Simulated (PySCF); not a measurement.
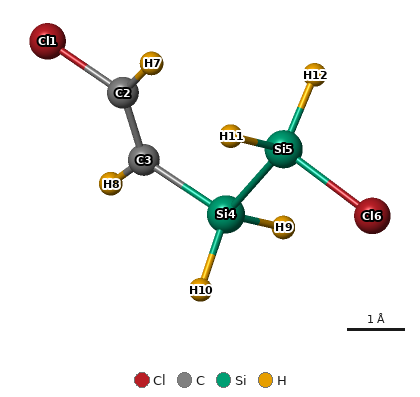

*The structure (ball-and-stick view, seen at a tilt; atoms are numbered from 1 in the order of the input).*

Bond lengths as drawn: Cl–Si 2.08 Å, C–C 1.34 Å, C–Cl 1.72 Å, C–H 1.10 Å, C–Si 1.87 Å, H–Si 1.49 to 1.50 Å and Si–Si 2.34 Å.

## Run report: C$_{2}$H$_{6}$Cl$_{2}$Si$_{2}$, core-level calculation

System: C$_{2}$H$_{6}$Cl$_{2}$Si$_{2}$.
Method: delta-SCF UKS SCAN, pcX-2 on the ionised atom, pcseg-1 elsewhere, non-relativistic (PySCF 2.14.0).

It belongs to a series of runs on one base structure; here: no relativity. Figures and captions count atoms from 1; the log counts them from 0 in places.

**Input**
```
{"job": {"kind": "xps", "x2c": false}, "charge": 0, "multiplicity": 1}
Cl     0.257957     0.560467     1.287367
C     -1.363776    -0.021939     1.346190
C     -1.730667    -1.252436     0.979278
Si    -3.501311    -1.856073     1.055193
Si    -4.927161    -0.173458     1.847374
Cl    -6.850176    -0.958605     1.859169
H     -2.055026     0.739278     1.723793
H     -0.948207    -1.929330     0.615060
H     -3.611914    -3.041432     1.960885
H     -3.965128    -2.276446    -0.303235
H     -4.914323     1.033762     0.969210
H     -4.577565     0.248353     3.236186
```

The first line tells a small driver script what to run in PySCF; the rest is the geometry in Å.

Machine: 1 CPU thread, shared host.

Launched with:
```bash
OMP_NUM_THREADS=1 python <driver script> task.json out
```

**What the program printed**
```
ground state, core basis on atom 0 (Cl), 172 functions
  cycle   1  E = -1579.20415567  |g| = 5.96e-01
  cycle   2  E = -1579.14686931  |g| = 5.65e-01
  cycle   3  E = -1579.21415186  |g| = 3.27e-01
  cycle   4  E = -1579.24185980  |g| = 1.21e-01
  cycle   5  E = -1579.24616477  |g| = 1.60e-02
  cycle   6  E = -1579.24622641  |g| = 8.13e-03
  cycle   7  E = -1579.24623657  |g| = 2.39e-03
  cycle   8  E = -1579.24623605  |g| = 1.11e-03
  cycle   9  E = -1579.24623885  |g| = 2.13e-04
  E(ground) = -1579.30460307 Eh
hole in Cl 1s of atom 0
  cycle   1  E = -1474.40668733  |g| = 5.42e+00
[... 134 cycles left out ...]
  cycle   1  E = -1571.18093482  |g| = 1.70e+00
  cycle   2  E = -1569.78202612  |g| = 1.64e+00
  cycle   3  E = -1571.22045454  |g| = 7.28e-01
  cycle   4  E = -1571.62386853  |g| = 1.70e-01
  cycle   5  E = -1571.63086925  |g| = 1.61e-01
  cycle   6  E = -1571.64453385  |g| = 5.14e-02
  cycle   7  E = -1571.64593547  |g| = 2.53e-02
  cycle   8  E = -1571.64626772  |g| = 9.31e-03
  cycle   9  E = -1571.64631312  |g| = 1.69e-03
  cycle  10  E = -1571.64631606  |g| = 3.41e-04
  E(ion) = -1571.71198414 Eh   <S^2> = 0.7518   hole on atom = 1.001   binding energy = 206.547 eV
  2p3/2 = 205.957 eV   2p1/2 = 207.583 eV
```

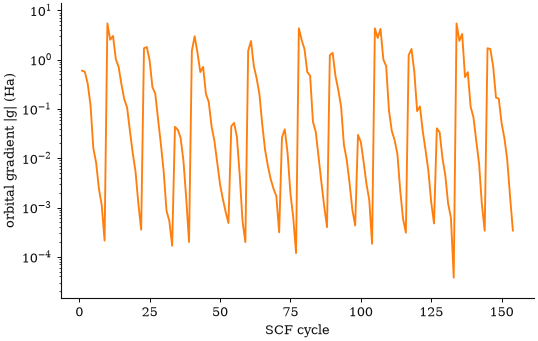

*Convergence of the self-consistent field: orbital gradient |g| against the SCF cycle.*

All cycles printed in the log are drawn one after another.

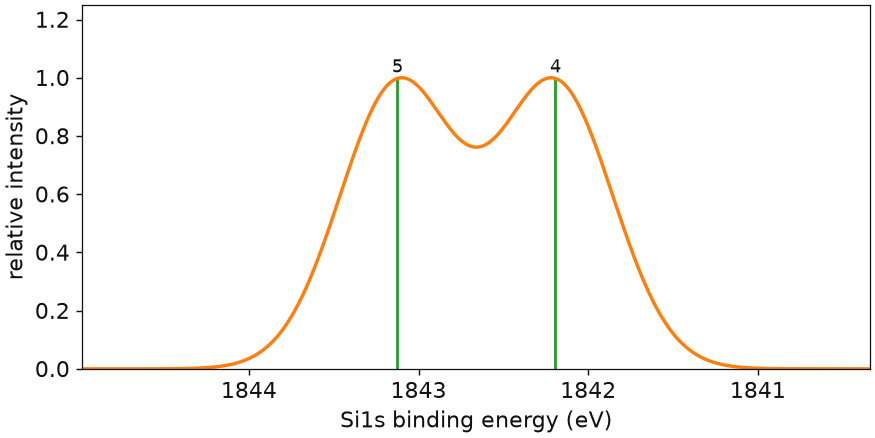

*Si1s binding energies by ΔSCF of the atoms computed, labelled by atom number, with a Gaussian envelope of 0.8 eV full width.*

They run from 1842.19 eV (atom 4) to 1843.12 eV (atom 5).

**Results in brief**

- outcome: converged
- wall time: 73 s
- peak memory: 0.61 GiB

Hardware used: one thread of Arm Neoverse V1. The machine was shared with other jobs.
